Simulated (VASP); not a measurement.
```cif
data_structure
_symmetry_space_group_name_H-M 'P 1'
_symmetry_Int_Tables_number 1
_cell_length_a 4.0281
_cell_length_b 4.0281
_cell_length_c 16.1298
_cell_angle_alpha 90.000
_cell_angle_beta 90.000
_cell_angle_gamma 90.000
_cell_volume 261.71
loop_
_atom_site_label
_atom_site_type_symbol
_atom_site_fract_x
_atom_site_fract_y
_atom_site_fract_z
_atom_site_occupancy
Ba1 Ba 0.00000 0.00000 0.00000 1
Ba2 Ba 0.00000 0.00000 0.26574 1
Sn1 Sn 0.50000 0.50000 0.13287 1
Sn2 Sn 0.50000 0.50000 0.39861 1
O1 O 0.50000 0.50000 0.00000 1
O2 O 0.50000 0.00000 0.13287 1
O3 O 0.00000 0.50000 0.13287 1
O4 O 0.50000 0.50000 0.26574 1
O5 O 0.50000 0.00000 0.39861 1
O6 O 0.00000 0.50000 0.39861 1
O7 O 0.50000 0.50000 0.53148 1
O8 O 0.50000 0.00000 0.64861 1
O9 O 0.00000 0.50000 0.64861 1
O10 O 0.50000 0.50000 0.76574 1
O11 O 0.50000 0.00000 0.88287 1
O12 O 0.00000 0.50000 0.88287 1
Sr1 Sr 0.00000 0.00000 0.53148 1
Sr2 Sr 0.00000 0.00000 0.76574 1
Ti1 Ti 0.50000 0.50000 0.64861 1
Ti2 Ti 0.50000 0.50000 0.88287 1
```

Not relaxed (largest force 1.3 eV/Å); computed pressure about 6 GPa in this cell.

All numbers below come from Kohn-Sham DFT of a periodic cell, PBE, VASP PAW PBE potentials, recommended in VASP 6.6.1.

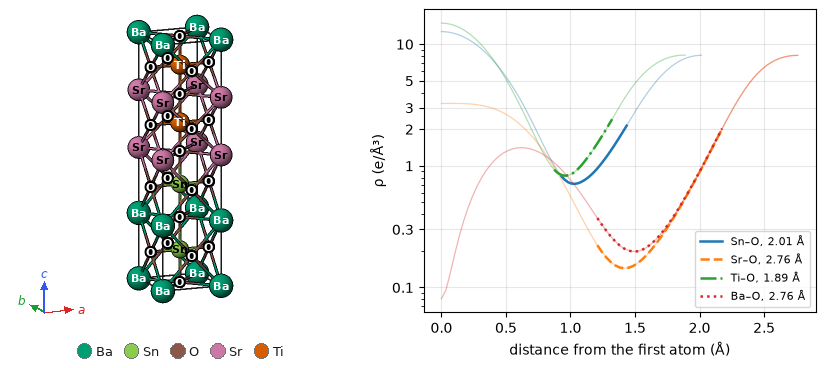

BaSrTiSnO$_{6}$ (interface cell). Valence pseudo-density along straight lines between neighbouring atoms. Thin, pale parts lie inside the atomic spheres. The structure is drawn too.

In a PAW calculation such maps are meaningful between the atoms, not at the nuclei.

**What can be read from the curves?**

Sn–O (2.01 Å): the density is about 0.72 e/Å³ at the midpoint.
Sr–O (2.76 Å): ρ at the midpoint is about 0.15 e/Å³.
Ti–O (1.89 Å): ρ is about 0.83 e/Å³ halfway.
Ba–O (2.76 Å): ρ is about 0.22 e/Å³ halfway.

Run time: the VASP run behind this (20 atoms in its input) took 16 min of wall time on one MPI rank of Intel Xeon Platinum 8559C (Emerald Rapids). Command: `mpirun -np 1 vasp_std > vasp.out`. The host was shared with other jobs.
